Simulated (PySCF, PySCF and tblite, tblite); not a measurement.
# C4H7N: telling isomers apart by computed NMR, part 3 of 4

PySCF and tblite. Atoms count from 0.

### Step 11. GFN2-xTB relaxation, isomer C, conformer 1

Job settings and geometry (Å):

```
{"job": {"xc": "GFN2-xTB", "basis": "xTB", "kind": "relax"}, "charge": 0, "multiplicity": 1}
C     -1.218700     2.389200    -0.569700
N     -0.751800     1.415000    -0.155000
C     -0.152300     0.207400     0.389000
C      1.328400     0.190400     0.063900
C     -0.871000    -1.009300    -0.185300
H     -0.303200     0.220500     1.470900
H      1.829700     1.062600     0.494700
H      1.806800    -0.708800     0.492100
H      1.512400     0.192700    -1.007300
H     -0.779800    -1.041200    -1.279300
H     -0.456700    -1.935800     0.214300
H     -1.942600    -0.983500     0.045900
```

What it wrote:

```text
step      E/eV     max force
  0    -407.67359    1.881
  1    -407.67818    2.919
  2    -407.71647    0.396
  3    -407.72153    0.322
  4    -407.72608    0.133
  5    -407.72762    0.091
  6    -407.72798    0.061
  7    -407.72822    0.037
  8    -407.72822    0.037
  9    -407.72831    0.033
 10    -407.72851    0.038
 11    -407.72863    0.039
 12    -407.72872    0.112
 13    -407.72883    0.081
 14    -407.72894    0.053
 15    -407.72916    0.021
 16    -407.72922    0.020
 17    -407.72928    0.017
 18    -407.72931    0.012
 19    -407.72933    0.012
 20    -407.72935    0.009
 21    -407.72935    0.006
 22    -407.72936    0.005
 23    -407.72936    0.004
 24    -407.72936    0.004
```

Relaxing gained 0.056 eV and moved the atoms by 0.02 Å on average (rms).

### Step 12. Shieldings, isomer C, conformer 1: PBE0/pcSseg-1 in chloroform

Job settings and geometry (Å):

```
{"job": {"xc": "PBE0", "basis": "pcSseg-1", "solvent": "chloroform", "kind": "nmr", "pop": false}, "charge": 0, "multiplicity": 1}
C     -1.200978     2.347238    -0.577699
N     -0.733834     1.382984    -0.127049
C     -0.159793     0.208309     0.389756
C      1.334619     0.191912     0.067783
C     -0.878587    -1.006730    -0.196904
H     -0.302189     0.230488     1.478979
H      1.824287     1.068768     0.485708
H      1.793146    -0.699662     0.487709
H      1.485934     0.191583    -1.009646
H     -0.764948    -1.023077    -1.278845
H     -0.456527    -1.919768     0.215055
H     -1.939930    -0.972731     0.039124
```

What it wrote:

```text
coarse grid: 9752 points
cycle   1  E = -211.0129167323  dE =  4.520e-01  |g| = 3.336e-01  |ddm| = 2.905e+00
cycle   2  E = -211.0147627141  dE = -1.846e-03  |g| = 3.252e-01  |ddm| = 5.156e-01
cycle   3  E = -211.0396398169  dE = -2.488e-02  |g| = 5.271e-02  |ddm| = 2.323e-01
cycle   4  E = -211.0399073798  dE = -2.676e-04  |g| = 3.840e-02  |ddm| = 4.732e-02
cycle   5  E = -211.0402064290  dE = -2.990e-04  |g| = 5.781e-03  |ddm| = 2.411e-02
cycle   6  E = -211.0402145678  dE = -8.139e-06  |g| = 8.552e-04  |ddm| = 6.005e-03
final grid: 93432 points
cycle   7  E = -211.0698990041  dE = -2.482e-05  |g| = 6.821e-03  |ddm| = 2.067e-02
cycle   8  E = -211.0698938429  dE =  5.161e-06  |g| = 8.307e-03  |ddm| = 1.071e-02
cycle   9  E = -211.0699101000  dE = -1.626e-05  |g| = 2.008e-03  |ddm| = 6.190e-03
cycle  10  E = -211.0699109632  dE = -8.632e-07  |g| = 2.634e-04  |ddm| = 1.327e-03
cycle  11  E = -211.0699109773  dE = -1.406e-08  |g| = 5.247e-05  |ddm| = 2.295e-04
cycle  12  E = -211.0699109779  dE = -6.532e-10  |g| = 1.182e-05  |ddm| = 4.994e-05
converged SCF energy = -211.0699109779

GIAO shielding tensors (ppm)
atom      isotropic    diamagn.    paramagn.     s11        s22        s33       span
  0 C       13.775     260.340    -246.565   -105.651   -104.040    251.015    356.666
  1 N       52.475     336.528    -284.053   -108.271    -96.023    361.719    469.990
  2 C      142.915     244.386    -101.470    123.245    136.982    168.519     45.273
  3 C      160.516     247.290     -86.773    142.642    152.320    186.587     43.945
  4 C      160.542     247.283     -86.741    142.741    152.295    186.590     43.848
  5 H       27.855      29.276      -1.421     24.578     26.447     32.538      7.960
  6 H       29.911      29.168       0.743     26.005     27.742     35.985      9.979
  7 H       30.450      29.675       0.775     26.247     28.069     37.035     10.788
  8 H       30.232      29.989       0.243     27.269     28.721     34.705      7.436
  9 H       30.234      29.985       0.249     27.272     28.719     34.710      7.438
 10 H       30.452      29.676       0.776     26.243     28.081     37.033     10.790
 11 H       29.909      29.160       0.748     26.003     27.735     35.988      9.985
```

It took 11 s on 1 thread of Intel Xeon Platinum 8488C, shared host.

In short: HOMO -8.83 eV, LUMO 0.74 eV; dipole 4.63 D.

### Step 13. Boltzmann average, isomer C: properties at PBE0/pcSseg-1 in chloroform

Job settings and geometry (Å):

```
{"job": {"study": "conf", "smiles": "[C-]#[N+]C(C)C", "search": {"seed": 7956, "n_embed": 60, "ff_keep": 14, "window": 2.5, "nmax": 6, "temps": [250, 298.15, 350], "t_ref": 298.15, "order": 0.002}, "level": {"nmr": {"xc": "PBE0", "basis": "pcSseg-1", "solvent": "chloroform"}}, "kind": "conf"}, "charge": 0, "multiplicity": 1}
C     -1.200978     2.347238    -0.577699
N     -0.733834     1.382984    -0.127049
C     -0.159793     0.208309     0.389756
C      1.334619     0.191912     0.067783
C     -0.878587    -1.006730    -0.196904
H     -0.302189     0.230488     1.478979
H      1.824287     1.068768     0.485708
H      1.793146    -0.699662     0.487709
H      1.485934     0.191583    -1.009646
H     -0.764948    -1.023077    -1.278845
H     -0.456527    -1.919768     0.215055
H     -1.939930    -0.972731     0.039124
```

What it wrote:

```text
conformer  sym    E(xTB)   E(DFT)   G(298.15 K)  weight  dipole/D
    1     Cs      0.000    0.000    0.000   1.0000    4.629

mean shielding (ppm) by class
class atoms           250 K   298.15 K      350 K
  0 C  0             13.775     13.775     13.775
  1 N  1             52.475     52.475     52.475
  2 C  2            142.915    142.915    142.915
  3 C  3,4          160.529    160.529    160.529
  4 H  5             27.855     27.855     27.855
  5 H  6,7,8         30.198     30.198     30.198
```

The search (ETKDG and KDG, MMFF94s, GFN2-xTB) embedded 60 structures, kept 1 distinct ones after the force field and 1 after xTB; 1 was carried on (window 2.5 kcal/mol at the search's own energies). Energies: PBE0/pcSseg-1 in chloroform with D3(BJ).

Conformer by conformer (298 K):

| no. | group | mirror pair | ΔE xTB | ΔE DFT | ΔG | weight (%) | μ (D) | A, B, C (GHz) |
| --- | --- | --- | --- | --- | --- | --- | --- | --- |
| 1 | Cs | no | 0.00 | 0.00 | 0.00 | 100.0 | 4.63 | 8.01, 4.41, 3.15 |

Energies in kcal/mol. ΔG holds xTB vibrations and rotation, symmetry numbers and mirror pairs.

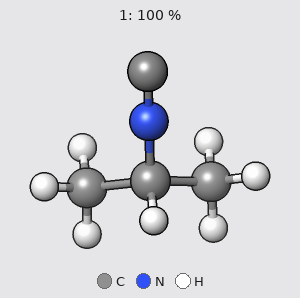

The one conformer.

Shifts against references run at the same level (¹H TMS 31.70, ¹³C TMS 187.6, ¹⁵N NH3 269.8 ppm of shielding), by class of atoms, at 298 K:

```
                atoms                        environment  average
                   C0                  isocyanide carbon    173.8
                   C2                 sp3 CH bonded to N     44.7
               C3, C4                      methyl carbon     27.1
                   H5  hydrogen on an sp3 CH bonded to N     3.84
H6, H7, H8 and 3 more        hydrogen on a methyl carbon     1.50
                   N1                isocyanide nitrogen    217.4
```

Effective distances for nuclear Overhauser effects, ⟨r⁻⁶⟩^(−1/6) over all pairs of two classes (Å): H5···H6 2.61.

### Step 14. GFN2-xTB relaxation, isomer D, conformer 1

Job settings and geometry (Å):

```
{"job": {"xc": "GFN2-xTB", "basis": "xTB", "kind": "relax"}, "charge": 0, "multiplicity": 1}
C     -1.063300    -0.804400     0.126400
C      0.000600     0.249200     0.391300
C      1.307800    -0.112200    -0.326100
C     -0.464200     1.588800    -0.013400
N     -0.833700     2.633000    -0.315100
H     -2.000200    -0.564300     0.664900
H     -1.317200    -0.852300    -0.943300
H     -0.734900    -1.790000     0.453600
H      0.214800     0.253000     1.479700
H      1.663700    -1.091600    -0.010400
H      2.078800     0.626500    -0.119700
H      1.149000    -0.136300    -1.413900
```

What it wrote:

```text
step      E/eV     max force
  0    -408.58603    1.016
  1    -408.61145    0.825
  2    -408.61314    1.476
  3    -408.62598    0.299
  4    -408.62980    0.270
  5    -408.63132    0.103
  6    -408.63177    0.065
  7    -408.63227    0.064
  8    -408.63250    0.048
  9    -408.63274    0.039
 10    -408.63274    0.039
 11    -408.63285    0.034
 12    -408.63306    0.060
 13    -408.63304    0.171
 14    -408.63319    0.033
 15    -408.63332    0.050
 16    -408.63355    0.123
 17    -408.63371    0.112
 18    -408.63382    0.052
 19    -408.63391    0.055
 20    -408.63399    0.076
 21    -408.63404    0.047
 22    -408.63406    0.015
 23    -408.63407    0.019
 24    -408.63408    0.032
 25    -408.63409    0.028
 26    -408.63410    0.011
 27    -408.63410    0.005
 28    -408.63410    0.013
 29    -408.63410    0.012
 30    -408.63411    0.006
 31    -408.63411    0.002
```

Gain 0.048 eV; displacement 0.03 Å root mean square.

### Step 15. Shieldings, isomer D, conformer 1: PBE0/pcSseg-1 in chloroform

Job settings and geometry (Å):

```
{"job": {"xc": "PBE0", "basis": "pcSseg-1", "solvent": "chloroform", "kind": "nmr", "pop": false}, "charge": 0, "multiplicity": 1}
C     -1.083647    -0.799448     0.125611
C      0.010379     0.234722     0.407432
C      1.307635    -0.100867    -0.334405
C     -0.450148     1.544720     0.004041
N     -0.815709     2.575371    -0.328832
H     -1.998044    -0.548080     0.658703
H     -1.304106    -0.836208    -0.939307
H     -0.751820    -1.784331     0.446648
H      0.207038     0.272322     1.486556
H      1.671242    -1.076286    -0.018913
H      2.074356     0.642025    -0.125238
H      1.134024    -0.124625    -1.408322
```

What it wrote:

```text
coarse grid: 9752 points
cycle   1  E = -211.0284407704  dE =  4.448e-01  |g| = 4.331e-01  |ddm| = 2.933e+00
cycle   2  E = -210.9535521572  dE =  7.489e-02  |g| = 7.448e-01  |ddm| = 9.213e-01
cycle   3  E = -211.0699350135  dE = -1.164e-01  |g| = 1.278e-01  |ddm| = 5.652e-01
cycle   4  E = -211.0736550575  dE = -3.720e-03  |g| = 2.794e-02  |ddm| = 1.000e-01
cycle   5  E = -211.0738261468  dE = -1.711e-04  |g| = 6.359e-03  |ddm| = 2.541e-02
cycle   6  E = -211.0738359018  dE = -9.755e-06  |g| = 8.061e-04  |ddm| = 5.917e-03
final grid: 93432 points
cycle   7  E = -211.1031434484  dE = -2.567e-05  |g| = 6.999e-03  |ddm| = 2.260e-02
cycle   8  E = -211.1031406632  dE =  2.785e-06  |g| = 7.786e-03  |ddm| = 1.108e-02
cycle   9  E = -211.1031557821  dE = -1.512e-05  |g| = 1.183e-03  |ddm| = 5.926e-03
cycle  10  E = -211.1031560520  dE = -2.699e-07  |g| = 3.472e-04  |ddm| = 9.919e-04
cycle  11  E = -211.1031560769  dE = -2.491e-08  |g| = 5.780e-05  |ddm| = 2.353e-04
cycle  12  E = -211.1031560777  dE = -7.995e-10  |g| = 1.032e-05  |ddm| = 5.448e-05
converged SCF energy = -211.1031560777

GIAO shielding tensors (ppm)
atom      isotropic    diamagn.    paramagn.     s11        s22        s33       span
  0 C      164.836     247.034     -82.198    150.292    156.835    187.380     37.088
  1 C      166.527     246.923     -80.397    157.545    166.688    175.346     17.801
  2 C      164.843     247.030     -82.187    150.305    156.846    187.379     37.074
  3 C       54.412     261.343    -206.931    -69.833    -62.520    295.590    365.423
  4 N      -11.216     342.439    -353.655   -167.395   -159.693    293.441    460.836
  5 H       30.085      29.087       0.998     25.734     27.778     36.743     11.009
  6 H       30.390      29.943       0.446     27.026     28.629     35.514      8.488
  7 H       30.432      29.683       0.749     26.161     28.045     37.089     10.928
  8 H       28.995      29.423      -0.428     25.879     26.277     34.829      8.950
  9 H       30.432      29.680       0.751     26.162     28.044     37.089     10.927
 10 H       30.086      29.084       1.002     25.734     27.779     36.744     11.010
 11 H       30.389      29.940       0.449     27.024     28.629     35.514      8.490
```

Run time: 11 s. Hardware: 1 thread of Intel Xeon Platinum 8488C, shared host.

Key values: HOMO -9.37 eV, LUMO 0.84 eV; dipole 4.86 D.

### Step 16. Averages, isomer D: properties at PBE0/pcSseg-1 in chloroform

Job settings and geometry (Å):

```
{"job": {"study": "conf", "smiles": "CC(C)C#N", "search": {"seed": 7956, "n_embed": 60, "ff_keep": 14, "window": 2.5, "nmax": 6, "temps": [250, 298.15, 350], "t_ref": 298.15, "order": 0.002}, "level": {"nmr": {"xc": "PBE0", "basis": "pcSseg-1", "solvent": "chloroform"}}, "kind": "conf"}, "charge": 0, "multiplicity": 1}
C     -1.083647    -0.799448     0.125611
C      0.010379     0.234722     0.407432
C      1.307635    -0.100867    -0.334405
C     -0.450148     1.544720     0.004041
N     -0.815709     2.575371    -0.328832
H     -1.998044    -0.548080     0.658703
H     -1.304106    -0.836208    -0.939307
H     -0.751820    -1.784331     0.446648
H      0.207038     0.272322     1.486556
H      1.671242    -1.076286    -0.018913
H      2.074356     0.642025    -0.125238
H      1.134024    -0.124625    -1.408322
```

What it wrote:

```text
conformer  sym    E(xTB)   E(DFT)   G(298.15 K)  weight  dipole/D
    1     Cs      0.000    0.000    0.000   1.0000    4.860

mean shielding (ppm) by class
class atoms           250 K   298.15 K      350 K
  0 C  0,2           164.84     164.84     164.84
  1 C  1            166.527    166.527    166.527
  2 C  3             54.412     54.412     54.412
  3 N  4            -11.216    -11.216    -11.216
  4 H  5,6,7         30.302     30.302     30.302
  5 H  8             28.995     28.995     28.995
```

The search (ETKDG and KDG, MMFF94s, GFN2-xTB) embedded 60 structures, kept 1 distinct ones after the force field and 1 after xTB; 1 was carried on (window 2.5 kcal/mol at the search's own energies). Energies: PBE0/pcSseg-1 in chloroform with D3(BJ).

Conformer by conformer (298 K):

| no. | group | mirror pair | ΔE xTB | ΔE DFT | ΔG | weight (%) | μ (D) | A, B, C (GHz) |
| --- | --- | --- | --- | --- | --- | --- | --- | --- |
| 1 | Cs | no | 0.00 | 0.00 | 0.00 | 100.0 | 4.86 | 8.00, 4.08, 2.98 |

Energies in kcal/mol. ΔG holds xTB vibrations and rotation, symmetry numbers and mirror pairs.

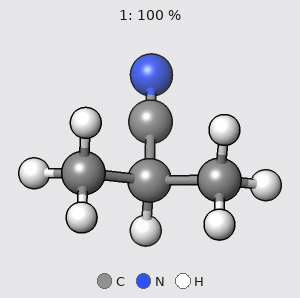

The one conformer.

Shifts against references run at the same level (¹H TMS 31.70, ¹³C TMS 187.6, ¹⁵N NH3 269.8 ppm of shielding), by class of atoms, at 298 K:

```csv
atoms,environment,average
C3,nitrile carbon,133.2
"C0, C2",methyl carbon,22.8
C1,sp3 CH α to a nitrile,21.1
H8,hydrogen on an sp3 CH α to a nitrile,2.70
"H5, H6, H7 and 3 more",hydrogen on a methyl carbon,1.40
N4,nitrile nitrogen,281.1
```

Effective distances for nuclear Overhauser effects, ⟨r⁻⁶⟩^(−1/6) over all pairs of two classes (Å): H5···H8 2.61.

### Step 17. Shieldings, isomer A, conformer 1: BHandHLYP/pcSseg-1 in acetone

Job settings and geometry (Å):

```
{"job": {"xc": "BHandHLYP", "basis": "pcSseg-1", "solvent": "acetone", "kind": "nmr", "pop": false}, "charge": 0, "multiplicity": 1}
C      1.147312     1.975703     0.582548
C      0.776661     0.910201     0.181250
C      0.283693    -0.417276    -0.179453
C     -0.960543    -0.292935    -1.060824
N     -0.031678    -1.234929     0.988907
H      1.485636     2.919400     0.893038
H      1.072223    -0.943080    -0.735690
H     -1.330202    -1.285227    -1.304446
H     -0.722545     0.239512    -1.978198
H     -1.740758     0.252438    -0.533212
H      0.783828    -1.334284     1.584085
H     -0.762426    -0.790209     1.535967
```

What it wrote:

```text
coarse grid: 9752 points
cycle   1  E = -211.0984012120  dE =  6.407e-01  |g| = 3.795e-01  |ddm| = 3.042e+00
cycle   2  E = -211.1204947990  dE = -2.209e-02  |g| = 2.680e-01  |ddm| = 6.326e-01
cycle   3  E = -211.1351708636  dE = -1.468e-02  |g| = 5.451e-02  |ddm| = 1.982e-01
cycle   4  E = -211.1356526060  dE = -4.817e-04  |g| = 3.000e-02  |ddm| = 6.668e-02
cycle   5  E = -211.1358641064  dE = -2.115e-04  |g| = 6.438e-03  |ddm| = 2.446e-02
cycle   6  E = -211.1358732795  dE = -9.173e-06  |g| = 1.868e-03  |ddm| = 6.096e-03
final grid: 93432 points
cycle   7  E = -211.1624401041  dE = -1.218e-05  |g| = 3.755e-03  |ddm| = 1.579e-02
cycle   8  E = -211.1624396504  dE =  4.537e-07  |g| = 4.028e-03  |ddm| = 5.504e-03
cycle   9  E = -211.1624432775  dE = -3.627e-06  |g| = 5.040e-04  |ddm| = 2.842e-03
cycle  10  E = -211.1624433334  dE = -5.590e-08  |g| = 1.539e-04  |ddm| = 3.977e-04
cycle  11  E = -211.1624433389  dE = -5.592e-09  |g| = 4.018e-05  |ddm| = 1.453e-04
cycle  12  E = -211.1624433394  dE = -4.327e-10  |g| = 8.335e-06  |ddm| = 4.347e-05
converged SCF energy = -211.1624433394

GIAO shielding tensors (ppm)
atom      isotropic    diamagn.    paramagn.     s11        s22        s33       span
  0 C      108.996     257.762    -148.766     42.044     47.479    237.465    195.420
  1 C       91.080     268.092    -177.012    -20.169    -12.276    305.686    325.855
  2 C      146.826     237.147     -90.321    131.152    146.891    162.434     31.282
  3 C      160.592     245.560     -84.968    141.327    154.368    186.081     44.754
  4 N      208.702     316.730    -108.028    179.686    201.065    245.356     65.671
  5 H       29.602      33.506      -3.904     24.670     24.734     39.402     14.731
  6 H       28.330      27.825       0.504     24.815     26.445     33.729      8.913
  7 H       30.434      28.929       1.505     26.434     27.850     37.018     10.583
  8 H       30.381      28.755       1.626     26.349     28.147     36.647     10.298
  9 H       30.583      29.683       0.900     27.505     29.144     35.099      7.593
 10 H       30.219      30.653      -0.435     23.763     27.174     39.718     15.955
 11 H       30.659      31.607      -0.948     25.128     28.876     37.974     12.847
```

Run time: 12 s. Hardware: 1 thread of Intel Xeon Platinum 8488C, shared host.

Key values: HOMO -8.49 eV, LUMO 2.11 eV; dipole 0.89 D.

(Part 3 of 4 ends here.)
